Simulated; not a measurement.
# The stack of 2H-NbSeTe under 1T-ZrS2, shifted by a third of the diagonal under a gate

How does the stack of 2H-NbSeTe under 1T-ZrS2, shifted by a third of the diagonal take up charge from its gate?

Method: plane-wave DFT, LDA, built-in PAW.

## Step 1: The structure

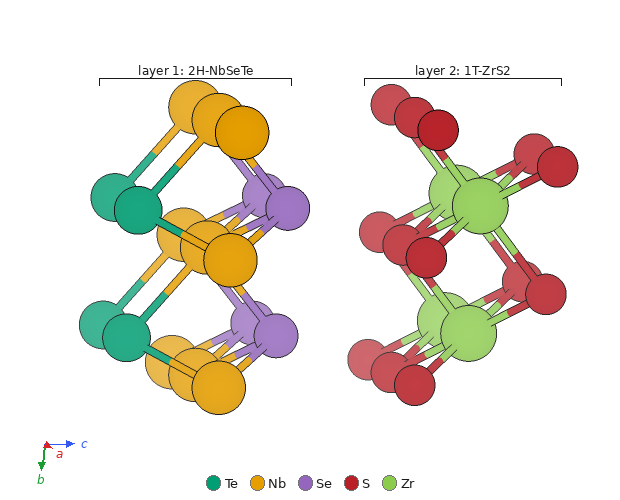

Start, viewed from the side, with the c axis across the page; tellurium teal, niobium orange, selenium purple, sulfur red, zirconium green. 2×2×1 cells are drawn. Bonds to atoms that aren't drawn are left out. Some periodic images of atoms are drawn too.

The cell holds 6 atoms: 1 Te, 1 Nb, 1 Se, 2 S and 1 Zr. Its edges and angles: a = 3.683 Å, b = 3.683 Å, c = 50.591 Å, α = 90.0°, β = 90.0°, γ = 120.0°. Regions: layer 1: 2H-NbSeTe, 3 atoms (1 Te, 1 Nb and 1 Se); layer 2: 1T-ZrS2, 3 atoms (2 S and 1 Zr). Vacuum lies along c.

## Step 2: Relaxing the slab

The starting cell is a guess, so the in-plane lattice and the atoms are relaxed first, with the slab cut off from its images along the normal.

Input file input.yaml:

```yaml
crystal:
  lattice:
    - [3.682716, 0.0, 0.0]
    - [-1.841358, 3.1893256109, 0.0]
    - [0.0, 0.0, 50.5913021411]
  atoms:
    - { symbol: Te, position: [0.3333333333, 0.6666666667, 0.4032313686] }
    - { symbol: Nb, position: [0.0, 0.0, 0.4414774222], spin: 1.0 }
    - { symbol: Se, position: [0.3333333333, 0.6666666667, 0.4742020267] }
    - { symbol: S, position: [0.0, 0.0, 0.5344890696] }
    - { symbol: Zr, position: [0.3333333333, 0.6666666667, 0.5656288505] }
    - { symbol: S, position: [0.6666666667, 0.3333333333, 0.5967686314] }
  periodic: [true, true, false]
magnetization:
  spin_polarized: true
kpoints:
  mp_grid: { grid: [12, 12, 1] }
hamiltonian:
  xc: lda
scf:
  occupations: { method: fermi_dirac, width: 0.05 }
  convergence: { dr2_threshold: 1.0e-09 }
relax:
  f_tol: 0.004
  max_steps: 90
  cell: {}
output:
  write_potential: true
  write_density: true
  volumetric_format: npy
```

Run with:

```bash
> dft run input.yaml --threads 4 --pin off --max-ram 12288MiB --backend cpu --events-out ev --progress --plain --runs-dir out
```

Numbers of over 12 decimals in the logs are rounded to 6 here.

What it wrote:

```text
Warning: relax.cell: scf.convergence.dr2_threshold = 1e-9 eV is looser than the 1.53180157818e-10 eV advised for a relaxation that steers and ends on the stress (1e-10 eV for each atom of the cell: 6, times the square of relax.cell.stress_2d_tol = 0.05 N/m over 19.8 Å (the atoms' height at the walk's start and 5 Å past either face), 2.526e-2 GPa, over a crystal's default 0.05). What an SCF threshold leaves in a stress goes as its square root, and in the free energy as the threshold itself, and one threshold admits the most on a small cell: [figures from the program's tests cut] Set scf.convergence.dr2_threshold to 1.53180157818e-10 eV or tighter. [rest of the remark cut]
Engine: dft, x86_64-unknown-linux-gnu
Pseudopotentials: kind: paw
Pseudopotential: Te, paw, valence charge 16, recommended cutoff 420 eV (normal), Te.paw
Pseudopotential: Nb, paw, valence charge 13, recommended cutoff 420 eV (normal), Nb.paw
Pseudopotential: Se, paw, valence charge 16, recommended cutoff 420 eV (normal), Se.paw
Pseudopotential: S, paw, valence charge 6, recommended cutoff 420 eV (normal), S.paw
Pseudopotential: Zr, paw, valence charge 12, recommended cutoff 420 eV (normal), Zr.paw
Functional definition: SPW92
  exchange = slater_x
  correlation = pw_c
Crystal: 6 atoms, lattice volume = 594.214 Å³
Basis set: ecut = 420 eV, 11641 PW (Γ)
Bands: 42, of which v1, the nominal top of the filled ones, is band 35 counted from 1 (34 counted from 0)
Symmetry: 6 space group operations
Space group: P3m1 (ITA 156), of the structure as read, at distance tolerance 8.4e-5 Å
Magnetic group: BNS 156.49 (UNI 1279), of the structure as read, at distance tolerance 8.4e-5 Å
k-points: 19 of 144 (time reversal used)
Non-local potential: Te, projectors of the file, l = 0: 2, l = 1: 2, l = 2: 2, l = 3: 2
Non-local potential: Nb, projectors of the file, l = 0: 3, l = 1: 2, l = 2: 2, l = 3: 1
Non-local potential: Se, projectors of the file, l = 0: 2, l = 1: 2, l = 2: 3, l = 3: 1
Non-local potential: S, projectors of the file, l = 0: 2, l = 1: 2, l = 2: 2
Non-local potential: Zr, projectors of the file, l = 0: 3, l = 1: 2, l = 2: 2, l = 3: 2
PAW form: soft (Blöchl's): semilocal exchange-correlation on the pseudo side does not see the compensation charge
PAW frozen core: Te, regenerated for the run's functional, and the local potential with it (the file was generated under x = pbe(κ = 0.804, μ = 0.219515), c = pbe(β = 0.066725))
PAW frozen core: Nb, regenerated for the run's functional, and the local potential with it (the file was generated under x = pbe(κ = 0.804, μ = 0.219515), c = pbe(β = 0.066725))
PAW frozen core: Se, regenerated for the run's functional, and the local potential with it (the file was generated under x = pbe(κ = 0.804, μ = 0.219515), c = pbe(β = 0.066725))
PAW frozen core: S, regenerated for the run's functional, and the local potential with it (the file was generated under x = pbe(κ = 0.804, μ = 0.219515), c = pbe(β = 0.066725))
PAW frozen core: Zr, regenerated for the run's functional, and the local potential with it (the file was generated under x = pbe(κ = 0.804, μ = 0.219515), c = pbe(β = 0.066725))
PAW one-centre angular grid: Te, 590 points (default); XC on 64 Gauss nodes
PAW one-centre angular grid: Nb, 590 points (default); XC on 64 Gauss nodes
PAW one-centre angular grid: Se, 590 points (default); XC on 64 Gauss nodes
PAW one-centre angular grid: S, 110 points (default); XC on 64 Gauss nodes
PAW one-centre angular grid: Zr, 590 points (default); XC on 64 Gauss nodes
Starting moments: Σ|m| = 1 μB on 1 of 6 sites
Initial wavefunctions: pseudopotential atomic-orbital guess
Functional: x = slater, c = lda
SCF iter   1: F=—  HF=-22476.414584 eV  |F-HF|=—  |Δ(HF+E_count)|=         —  Δρ=1.36e-2 (↑1.36e-2 ↓1.19e-2)  dr2=7.33e0  dr2_m=2.44e-2  M=0.735 μB ∫|m|=0.839 μB  β_m=0.30  ethr=3.10e-3  ⟨swp⟩=13.1  Hψ=9365  notcnv=0  defer=5
Mixer restart at iter 1: flushing history
preconditioner: auto → LDOS  [metal: Δε(μ)=0.053 eV  Ē_g=7.434 eV  σ=0.050 eV  W_gap=0.25  n_scr=30 (ndim 8)  ℏωp=8.8 eV  f_vac=0.726  D(μ)=2.38/eV (n_scr^D=12)]
spin=Collinear: LDOS preconditioning applied to the charge; magnetization (m = ρ↑ − ρ↓) channel mixes plain (no charge-response kernel on spin).
SCF iter   2: F=—  HF=-22475.570489 eV  |F-HF|=—  |Δ(HF+E_count)|=   8.44e-1  Δρ=7.58e-3 (↑7.58e-3 ↓6.69e-3)  dr2=1.91e0  dr2_m=1.03e-2  M=0.693 μB ∫|m|=0.814 μB  β_m=0.44  ethr=3.10e-3  ⟨swp⟩=3.6  Hψ=3136  notcnv=0  defer=48
SCF iter   3: F=—  HF=-22475.414639 eV  |F-HF|=—  |Δ(HF+E_count)|=   1.56e-1  Δρ=2.62e-3 (↑2.61e-3 ↓2.62e-3)  dr2=8.58e-2  dr2_m=2.79e-3  M=0.628 μB ∫|m|=0.731 μB  β_m=0.62  ethr=2.76e-3  ⟨swp⟩=3.1  Hψ=3005  notcnv=0  defer=48
SCF iter   4: F=—  HF=-22475.445798 eV  |F-HF|=—  |Δ(HF+E_count)|=         —  Δρ=1.79e-3 (↑1.79e-3 ↓1.63e-3)  dr2=4.76e-2  dr2_m=1.34e-2  M=0.385 μB ∫|m|=0.430 μB  β_m=0.62  ethr=1.24e-4  ⟨swp⟩=3.9  Hψ=4062  notcnv=0  defer=42
SCF iter   5: F=—  HF=-22475.456464 eV  |F-HF|=—  |Δ(HF+E_count)|=   1.07e-2  Δρ=1.39e-3 (↑1.38e-3 ↓1.39e-3)  dr2=1.65e-1  dr2_m=5.32e-3  M=0.312 μB ∫|m|=0.342 μB  β_m=0.31  ethr=6.89e-5  ⟨swp⟩=3.7  Hψ=3158  notcnv=0  defer=42  recentre
SCF iter   6: F=—  HF=-22475.442125 eV  |F-HF|=—  |Δ(HF+E_count)|=   1.43e-2  Δρ=1.42e-3 (↑1.42e-3 ↓1.26e-3)  dr2=3.02e-2  dr2_m=8.46e-3  M=0.339 μB ∫|m|=0.375 μB  β_m=0.36  ethr=6.89e-5  ⟨swp⟩=3.3  Hψ=2861  notcnv=0  defer=42
SCF iter   7: F=—  HF=-22475.440312 eV  |F-HF|=—  |Δ(HF+E_count)|=   1.81e-3  Δρ=9.82e-4 (↑9.82e-4 ↓9.24e-4)  dr2=1.16e-2  dr2_m=4.21e-3  M=0.274 μB ∫|m|=0.301 μB  β_m=0.35  ethr=4.37e-5  ⟨swp⟩=1.6  Hψ=1976  notcnv=0  defer=42
SCF iter   8: F=—  HF=-22475.439192 eV  |F-HF|=—  |Δ(HF+E_count)|=   1.12e-3  Δρ=4.47e-4 (↑4.47e-4 ↓4.07e-4)  dr2=3.32e-4  dr2_m=9.47e-4  M=0.158 μB ∫|m|=0.170 μB  β_m=0.45  ethr=1.68e-5  ⟨swp⟩=2.4  Hψ=2442  notcnv=0  defer=42
SCF iter   9: F=—  HF=-22475.439579 eV  |F-HF|=—  |Δ(HF+E_count)|=   3.87e-4  Δρ=1.42e-4 (↑1.28e-4 ↓1.42e-4)  dr2=7.78e-5  dr2_m=8.25e-5  M=0.059 μB ∫|m|=0.062 μB  β_m=0.59  ethr=4.81e-7  ⟨swp⟩=3.3  Hψ=3679  notcnv=0  defer=42
SCF iter  10: F=—  HF=-22475.439720 eV  |F-HF|=—  |Δ(HF+E_count)|=   1.41e-4  Δρ=3.80e-5 (↑3.42e-5 ↓3.80e-5)  dr2=1.53e-5  dr2_m=4.40e-6  M=0.011 μB ∫|m|=0.012 μB  β_m=0.65  ethr=1.13e-7  ⟨swp⟩=3.1  Hψ=3545  notcnv=0  defer=42
SCF iter  11: F=—  HF=-22475.439736 eV  |F-HF|=—  |Δ(HF+E_count)|=   1.59e-5  Δρ=1.14e-5 (↑1.01e-5 ↓1.14e-5)  dr2=1.71e-6  dr2_m=3.68e-7  M=0.001 μB ∫|m|=0.001 μB  β_m=0.70  ethr=2.22e-8  ⟨swp⟩=3.0  Hψ=3216  notcnv=0  defer=42
[...]
relax step   7: F+E_penalty+E_count = -22476.12232599 eV  Δ(F+E_penalty+E_count) = -2.570e-5 eV  max|allowed force component| = 8.223e-4 eV/Å  Δτ_max = 0.0028 Å  P = -0.001 N/m  Ω = 552.499 Å³  energy of the carried Pulay correction = +1.487e-3 eV  fix = [c, alpha, beta]  reactions: c -0.000 N/m  (8 SCF iters, accepted)
Initial wavefunctions: pseudopotential atomic-orbital guess (no wavefunctions were taken with the density)
iter 1 solved again at ethr=1.25e-7 eV; its pass at ethr=3.10e-3 eV (dr2=8.62e-5 eV) is discarded
SCF iter   1: F=—  HF=-22476.120910 eV  |F-HF|=—  |Δ(HF+E_count)|=         —  Δρ=1.54e-5 (↑1.54e-5 ↓1.54e-5)  dr2=6.74e-7  dr2_m=2.40e-11  M=-0.000 μB ∫|m|=0.000 μB  β_m=0.65  ethr=1.25e-7  ⟨swp⟩=6.1  Hψ=17494  notcnv=0
preconditioner: auto → LDOS  [metal: Δε(μ)=0.063 eV  Ē_g=7.426 eV  σ=0.050 eV  W_gap=0.30  n_scr=26 (ndim 8)  ℏωp=9.1 eV  f_vac=0.740  D(μ)=3.49/eV (n_scr^D=16)]
spin=Collinear: LDOS preconditioning applied to the charge; magnetization (m = ρ↑ − ρ↓) channel mixes plain (no charge-response kernel on spin).
SCF iter   2: F=—  HF=-22476.120963 eV  |F-HF|=—  |Δ(HF+E_count)|=   5.30e-5  Δρ=5.43e-6 (↑5.43e-6 ↓5.43e-6)  dr2=1.47e-7  dr2_m=1.34e-11  M=-0.000 μB ∫|m|=0.000 μB  β_m=0.52  ethr=9.76e-10  ⟨swp⟩=3.2  Hψ=3770  notcnv=0
SCF iter   3: F=—  HF=-22476.120963 eV  |F-HF|=—  |Δ(HF+E_count)|=   3.89e-8  Δρ=2.15e-6 (↑2.15e-6 ↓2.15e-6)  dr2=3.79e-8  dr2_m=7.37e-12  M=-0.000 μB ∫|m|=0.000 μB  β_m=0.57  ethr=2.14e-10  ⟨swp⟩=2.9  Hψ=3393  notcnv=0
SCF iter   4: F=—  HF=-22476.120963 eV  |F-HF|=—  |Δ(HF+E_count)|=   1.73e-8  Δρ=8.28e-7 (↑8.28e-7 ↓8.27e-7)  dr2=6.16e-8  dr2_m=3.49e-12  M=-0.000 μB ∫|m|=0.000 μB  β_m=0.44  ethr=5.49e-11  ⟨swp⟩=3.1  Hψ=2644  notcnv=0
SCF iter   5: F=—  HF=-22476.120963 eV  |F-HF|=—  |Δ(HF+E_count)|=   6.97e-9  Δρ=2.50e-7 (↑2.50e-7 ↓2.50e-7)  dr2=9.47e-10  dr2_m=1.95e-12  M=-0.000 μB ∫|m|=0.000 μB  β_m=0.50  ethr=5.49e-11  ⟨swp⟩=2.7  Hψ=2241  notcnv=0
SCF iter   6: F=-22476.120963 eV  HF=-22476.120963 eV  |F-HF|=2.33e-10  |Δ(HF+E_count)|=  5.02e-10  Δρ=9.92e-8 (↑9.92e-8 ↓9.48e-8)  dr2=4.34e-10  dr2_m=6.00e-13  M=-0.000 μB ∫|m|=0.000 μB  ethr=1.37e-12  ⟨swp⟩=11.7  Hψ=12683  notcnv=0
the starting moments were not kept: the SCF closed with an absolute magnetisation of 5.4e-6 μB, where they sum to 1 μB in size (1 site). That is at most 0.1 of that sum. Measured as dr2_m measures the in/out step, that magnetisation stands 4.0e-12 eV from none, at or under the dr2_threshold of 1.0e-9 eV: it is no larger than a step whose dr2_m would equal this threshold.
SCF 8 converged in 6 iterations: F = -22476.120963 eV  dr2 = 4.34e-10
relax step   8: F+E_penalty+E_count = -22476.12096295 eV  Δ(F+E_penalty+E_count) = +1.363e-3 eV  max|allowed force component| = 8.196e-4 eV/Å  Δτ_max = 0.0000 Å  P = -0.007 N/m  Ω = 552.499 Å³  fix = [c, alpha, beta]  reactions: c -0.000 N/m  stress off target by 6.85e-3 N/m on what of the cell is left free  SCF on the basis re-selected at this cell (its energy is not comparable with the rows above)  (6 SCF iters)
basis re-selected at this cell: Δ(F+E_penalty+E_count) = +1.363e-3 eV, ΔP = -0.006 N/m vs the last step (what re-selecting the basis moved, of the pressure what is left beyond the Pulay correction that the steps carried, after the strain that the cell walked since its last selection, with what the two solves' SCF thresholds leave and, on support functions, any second-order correction that the steps lacked; it is no measure of the basis error at this ecutwfc). The dense FFT grid was sized anew with the basis: this SCF ran on 24×24×360 points, the steps before it on 25×25×360, so part of this shift can come from that change (see relax.cell in the input reference). [rest of the remark cut]
WARN: The output density's exchange-correlation potential varies sharply where the density is thin. Do not read a vacuum level from v_tot or v_xc, or from such a field of the output density. On a cell that repeats whose density bears no net charge and no dipole along the vacuum's axis use v_es (v_loc + v_h of the components); under efield.dipole_correction with no amplitude use v_es + v_field, which holds any externa [...]
SCF converged after 6 iterations
Magnetization: -0.0000 μB (34.5000 up, 34.5000 down)
Absolute magnetization: 0.0000 μB (∫|ρ↑−ρ↓|, with the PAW one-centre terms)
Spin contamination: 0.0000 ħ² per cell (⟨S²⟩ above its minimum at these occupations)
Per-site moments (μB) at R_I (Å): [(-1.0520905480271855e-7, 1.151006), (-2.741847903084774e-6, 1.058488), (-2.2561264592970017e-7, 1.058488), (-1.4317308785817103e-8, 1.041745), (1.3212453459309656e-8, 1.039692), (-1.4839677282392276e-9, 1.039692)]
Free energy (F): -22476.120963 eV
Harris-Foulkes:  -22476.120963 eV  (|F-HF|=2.33e-10)
Internal energy: -22476.092993 eV  (E = F + TS)
E sigma→0 (E₀):  -22476.106978 eV
Entropy (-TS):   -0.027969 eV (-4.662 meV/atom)
Fermi energy:    -5.623778 eV
--- Per-component energies (eV) ---
  E_band       = -1943.937837
  E_kinetic    = 1247.789240
  E_local      = -360625.266668  (includes V_loc(G=0)·N_el)
  E_nonlocal   = -628.157728
  E_hartree    = 179610.466411
  E_xc         = -757.284290
  E_vxc        = -785.163038  (∫ρ·V_xc dr)
  E_paw        = -13288.684748  (= ΣΔE_a)
  E_vpaw       = -374.066936  (= ΣTr[D̂ρ^β])
  E_aug_tail   = -0.000747  (compensation charges beyond the density's cutoff)
  E_ewald      = 171961.047023
  E_core_change = 3.998514  (= ΣΔE_core)
  E_smearing   = -0.027969  (= −TS)
  E_closure    = -0.000000  (closes the sum)
  Σ components = -22476.120963   (vs F -22476.120963, Δ=0.00e0)
--- Forces (eV/Å), atoms counted from 1 ---
  atom   1  Te    -0.00000000     0.00000000    -0.00082991
  atom   2  Nb     0.00000000     0.00000000     0.00040481
  atom   3  Se     0.00000000     0.00000000    -0.00112309
  atom   4  S      0.00000000    -0.00000000     0.00004727
  atom   5  Zr     0.00000000     0.00000000    -0.00000474
  atom   6  S      0.00000000    -0.00000000    -0.00031533
  max |Σ_I F_I| component: 1.82e-3 eV/Å
--- 2D stress c σ (N/m, compression-positive) ---
       -0.006845      -0.000000      -0.000000
       -0.000000      -0.006845       0.000000
       -0.000000       0.000000      -0.000000
  P = ½ c Tr σ = -0.0068 N/m
--- Band table (eV; the first three rows and the last of 38) ---
  k-point 0 ↑: bands = [... 31 lower, -6.1697, -6.0960, -6.0960, -4.7721, -4.5700, -4.5700, -3.7067, -2.6668, ... 3 higher]
  k-point 1 ↑: bands = [... 31 lower, -6.3922, -6.2161, -6.2141, -4.8846, -4.4925, -4.2827, -3.6286, -2.7994, ... 3 higher]
  k-point 2 ↑: bands = [... 31 lower, -6.7232, -6.4116, -6.3928, -5.2559, -4.6115, -3.7517, -3.4213, -3.2578, ... 3 higher]
  k-point 18 ↓: bands = [... 31 lower, -7.9202, -7.8336, -6.9909, -5.2455, -3.9635, -3.6523, -3.1334, -3.0495, ... 3 higher]
  the weakly bound empty levels are not read free of the cell's end (no_gap_told)
--- Relaxed structure (7 steps of the walk, 6 accepted, 1 SCFs on fresh bases) ---
  F+E_penalty+E_count = -22476.12096295 eV   max|allowed force component| = 8.196e-4 eV/Å   (the final SCF, on the basis selected at the relaxed cell)
  cell:  # Å, volume = 552.4989 Å³
    - [3.551097, 0.0, 0]
    - [-1.775548, 3.075340, 0]
    - [0, 0, 50.5913021411]
  atoms:
    - { symbol: Te, position: [0.333333, 0.666667, 0.408238] }
    - { symbol: Nb, position: [-8.093074806250274e-18, -3.083952846216892e-17, 0.445650] }
    - { symbol: Se, position: [0.333333, 0.666667, 0.476151] }
    - { symbol: S, position: [-1.402424345234966e-17, -3.083952846216892e-17, 0.532829] }
    - { symbol: Zr, position: [0.333333, 0.666667, 0.561976] }
    - { symbol: S, position: [0.666667, 0.333333, 0.590954] }
```

Elapsed: 2.4 min, on 4 threads of Intel Xeon 6975P-C (Granite Rapids), shared host; peak memory 1.5 GiB.

Relaxation path:

| step | energy less that of the first step (eV) | largest force component (eV/Å) | volume (Å³) |
| --- | --- | --- | --- |
| 1 | 0.0000 | 1.7429 | 594.21 |
| 2 | -0.5401 | 0.6582 | 576.22 |
| 3 | -0.6762 | 0.1858 | 554.26 |
| 4 | -0.6631 | 0.1726 | 551.76 |
| 5 | -0.6819 | 0.0336 | 552.39 |
| 6 | -0.6826 | 0.0225 | 552.39 |
| 7 | -0.6826 | 0.0008 | 552.50 |
| 8* | -0.6812 | 0.0008 | 552.50 |

Relaxation steps marked * repeat the geometry before them on a plane-wave basis chosen anew for their cell, so energy and pressure can jump there. Relaxation step 4 was tried and not accepted.

The run keeps the 6 symmetry operations that it works with, so distortions that break them were not tested.

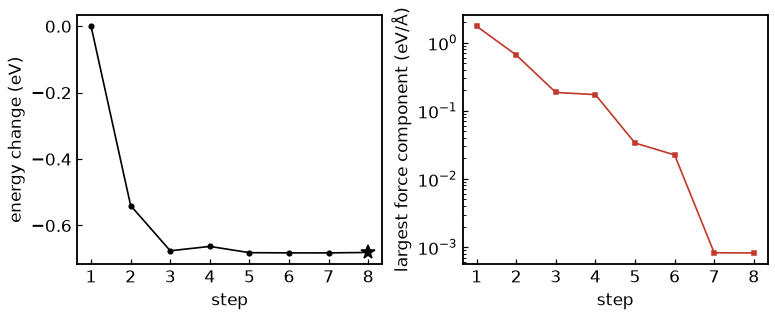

Energy and largest force along the relaxation. Stars mark steps on a basis chosen anew.

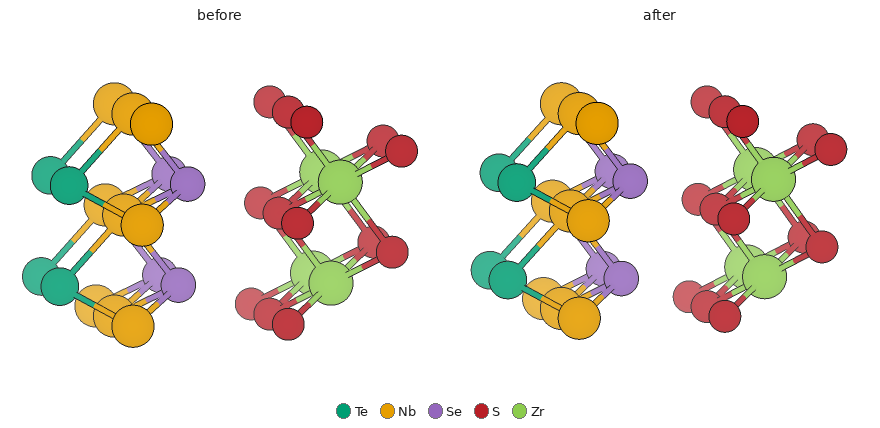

Before and after, at one scale. Bonds to atoms that aren't drawn are left out.

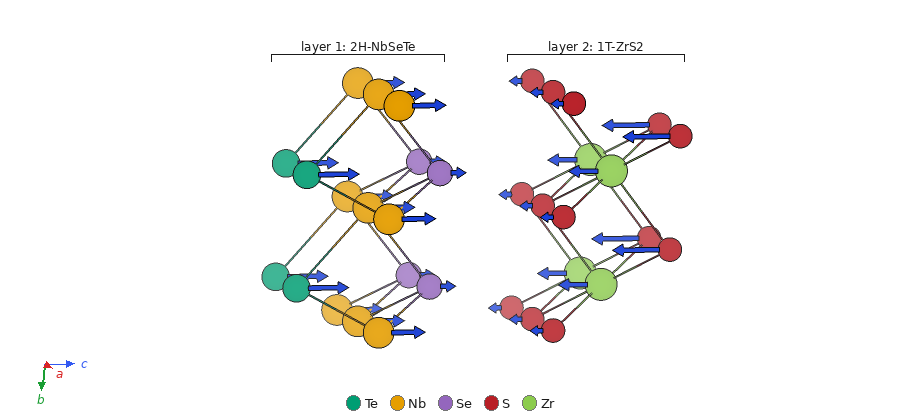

Displacements in the relaxation, exaggerated, measured against the changing cell; the longest in the cell stands for 0.29 Å. Bonds to atoms that aren't drawn are left out. 2×2×1 cells are drawn. Some periodic images of atoms are drawn too.

| cell as run | before | after | change |
| --- | --- | --- | --- |
| a (Å) | 3.683 | 3.551 | -3.6 % |
| b (Å) | 3.683 | 3.551 | -3.6 % |

The atoms that moved most (Å, along periodic axes as changes of fractional coordinates times the final cell, across vacuum about the mean position):

| atom | dx | dy | dz | length |
| --- | --- | --- | --- | --- |
| S6 | 0.000 | 0.000 | -0.294 | 0.294 |
| Te1 | 0.000 | 0.000 | 0.253 | 0.253 |
| Nb2 | 0.000 | 0.000 | 0.211 | 0.211 |
| Zr5 | 0.000 | 0.000 | -0.185 | 0.185 |
| Se3 | 0.000 | 0.000 | 0.099 | 0.099 |
| S4 | 0.000 | 0.000 | -0.084 | 0.084 |

Final coordinates:

```cif
data_structure
_symmetry_space_group_name_H-M 'P 1'
_symmetry_Int_Tables_number 1
_cell_length_a 3.5511
_cell_length_b 3.5511
_cell_length_c 50.5913
_cell_angle_alpha 90.000
_cell_angle_beta 90.000
_cell_angle_gamma 120.000
_cell_volume 552.50
loop_
_atom_site_label
_atom_site_type_symbol
_atom_site_fract_x
_atom_site_fract_y
_atom_site_fract_z
_atom_site_occupancy
Te1 Te 0.33333 0.66667 0.40824 1
Nb2 Nb 0.00000 0.00000 0.44565 1
Se3 Se 0.33333 0.66667 0.47615 1
S4 S 0.00000 0.00000 0.53283 1
Zr5 Zr 0.33333 0.66667 0.56198 1
S6 S 0.66667 0.33333 0.59095 1
```

Numbers from this step:

```yaml
energy_at_zero_smearing: -22476.1070 eV
```

The lattice constant a goes from 3.683 to 3.551 Å.

[end of part 1 of 3]

[Logs are printed without paths, hosts, clocks, repeated set-up lines and the standing remarks that a program may print on its own settings, such as how far it seeks lower states.]

[Hosts, paths, dates, database ids (printed as entryN), source tags and the programs' standing remarks are cut or masked in the printed files.]

[Maps of the electrostatic potential energy from the program leave out the sawtooth potential of an applied field or a dipole correction, so their vacuum need not be flat; planar profiles and work functions include it.]
